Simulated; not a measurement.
## Run report: C₄H₆O, frequency calculation

System: C₄H₆O (trans-Crotonaldehyde).
Method: HSE06/6-31G, RKS.

The geometry was optimised with HSE06/6-31G. Figures and captions count atoms from 1; the log counts them from 0 in places.

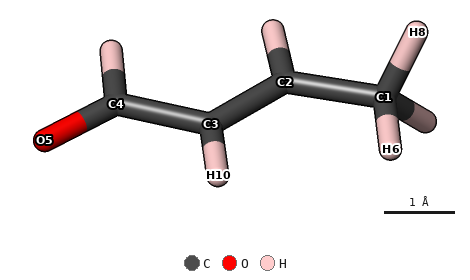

**Figure 1.** The structure as given in the input (stick view, seen at a tilt; atoms are numbered from 1 in the order of the input). Bond lengths as drawn: C–C 1.35 to 1.49 Å, C–H 1.09 to 1.11 Å and C–O 1.24 Å.

## Results in brief

```tsv
quantity	value
outcome	converged
total energy	−230.880113 hartree
basis functions	57
largest force	0.002 eV/Å
zero-point energy	0.091167 hartree
dipole moment	4.37 D
wavenumbers, lowest and highest	137 and 3223 cm⁻¹
hardware	1 thread of Arm Neoverse V1, 24 GiB of memory available, shared host
wall time	2.3 min
peak memory	0.13 GiB
```

## The input
```yaml
crystal:
  periodic: [false, false, false]
  atoms:
    - {symbol: C, position_ang: [-0.434912, 0.402749, 1.662716]}
    - {symbol: C, position_ang: [-0.160680, -0.297282, 0.376409]}
    - {symbol: C, position_ang: [0.272457, 0.285603, -0.756042]}
    - {symbol: C, position_ang: [0.510187, -0.496228, -1.962952]}
    - {symbol: O, position_ang: [0.908237, -0.021571, -3.036270]}
    - {symbol: H, position_ang: [-0.242375, 1.476687, 1.591132]}
    - {symbol: H, position_ang: [-1.478732, 0.258906, 1.971118]}
    - {symbol: H, position_ang: [0.186253, -0.006284, 2.470323]}
    - {symbol: H, position_ang: [-0.330430, -1.376492, 0.368234]}
    - {symbol: H, position_ang: [0.460543, 1.354914, -0.814048]}
    - {symbol: H, position_ang: [0.309453, -1.581021, -1.870599]}
basis:
  gaussian:
    orbitals: 6-31G
hamiltonian:
  xc: {name: HSE06}
phonons: {}
```

Launch command:
```bash
dft run run.yaml --threads 1 --pin off --max-ram 3480MiB --events-out events.jsonl --progress --plain --runs-dir runs
```

## The program's output
```
Functional definition: HSE06
  name "HSE06"
  parameter a = 0.25
  parameter omega = 0.11/bohr
  exchange = pbe_x - a*pbe_x_sr(omega) + a*exact_x_sr(omega)
  correlation = pbe_c
845 factors; integrals over basis functions are off by at most 2.1e-4 eV
113 factors; integrals over basis functions are off by at most 1.8e-7 eV
mean field evaluation 1: about -6276.8268 eV, gradient 5.1e1 eV
mean field evaluation 2: about -6268.3318 eV, gradient 8.3e1 eV
mean field evaluation 4: about -6282.5069 eV, gradient 3.2e0 eV
mean field evaluation 8: about -6282.5678 eV, gradient 2.1e-1 eV
mean field evaluation 16: about -6282.5679 eV, gradient 9.2e-6 eV
mean field -6282.56791465 eV, -230.8801123858 hartree, gradient 9.2e-6 eV, S^2 0.000000; 0 other end points of the search recorded, 0 dependent functions left out
the calculation of the forces begins
reference -6282.56793510 eV, -230.8801131373 hartree; 19, 19 occupied and 38, 38 virtual orbitals, 845 factors
these checks for a lower state are left out or cut short: stability, starts, cluster_reference, orbital_swaps, neighbouring_geometries, increment
845 factors; integrals over basis functions are off by at most 2.1e-4 eV
113 factors; integrals over basis functions are off by at most 1.8e-7 eV
mean field -6282.56774980 eV, -230.8801063278 hartree, gradient 2.9e-6 eV, S^2 0.000000; 0 other end points of the search recorded, 0 dependent functions left out
[... from here on the field's lines of each further geometry are left out, up to the last ...]
the calculation of the forces begins
reference -6282.56791322 eV, -230.8801123335 hartree; 19, 19 occupied and 38, 38 virtual orbitals, 845 factors
these checks for a lower state are left out or cut short: stability, starts, cluster_reference, orbital_swaps, neighbouring_geometries, increment
845 factors; integrals over basis functions are off by at most 2.1e-4 eV
113 factors; integrals over basis functions are off by at most 1.8e-7 eV
mean field -6282.56789467 eV, -230.8801116518 hartree, gradient 1.4e-6 eV, S^2 0.000000; 0 other end points of the search recorded, 0 dependent functions left out
the calculation of the forces begins
reference -6282.56791512 eV, -230.8801124032 hartree; 19, 19 occupied and 38, 38 virtual orbitals, 845 factors
Total energy: -6282.56793510 eV, -230.8801131373 hartree
Atom 0 at    -0.434912     0.402749     1.662716 Å, force    -0.000458     0.000087     0.000098 eV/Å
Atom 1 at    -0.160680    -0.297282     0.376409 Å, force     0.000907    -0.000038     0.001198 eV/Å
Atom 2 at     0.272457     0.285603    -0.756042 Å, force     0.000069     0.000067    -0.001263 eV/Å
Atom 3 at     0.510187    -0.496228    -1.962952 Å, force     0.000355    -0.000166    -0.001578 eV/Å
Atom 4 at     0.908237    -0.021571    -3.036270 Å, force    -0.000382    -0.000115     0.001313 eV/Å
Atom 5 at    -0.242375     1.476687     1.591132 Å, force     0.000152     0.000295    -0.000347 eV/Å
Atom 6 at    -1.478732     0.258906     1.971118 Å, force    -0.000015    -0.000121     0.000517 eV/Å
Atom 7 at     0.186253    -0.006284     2.470323 Å, force    -0.000411    -0.000148     0.000334 eV/Å
Atom 8 at    -0.330430    -1.376492     0.368234 Å, force    -0.000414    -0.000526     0.000394 eV/Å
Atom 9 at     0.460543     1.354914    -0.814048 Å, force     0.000137     0.000154    -0.000293 eV/Å
Atom 10 at     0.309453    -1.581021    -1.870599 Å, force     0.000060     0.000511    -0.000371 eV/Å
Dipole moment:    -0.278256    -0.131998     0.856752 e Å
Vibrations: 137.31 200.80 210.23 301.01 474.72 549.50 826.15 978.50 1025.72 1046.57 1108.12 1140.00 1207.66 1320.40 1362.52 1443.10 1461.46 1521.10 1526.96 1723.85 1752.56 2971.03 3054.60 3120.12 3155.28 3175.67 3222.74 cm⁻¹, zero-point energy 2.480780 eV
```

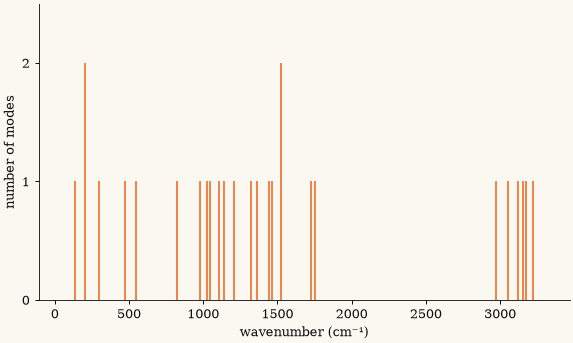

**Figure 2.** Harmonic vibrational wavenumbers from the force constants; neighbouring modes closer than 14 cm⁻¹ are counted in one stick. 27 modes from 137 to 3223 cm⁻¹, none imaginary.
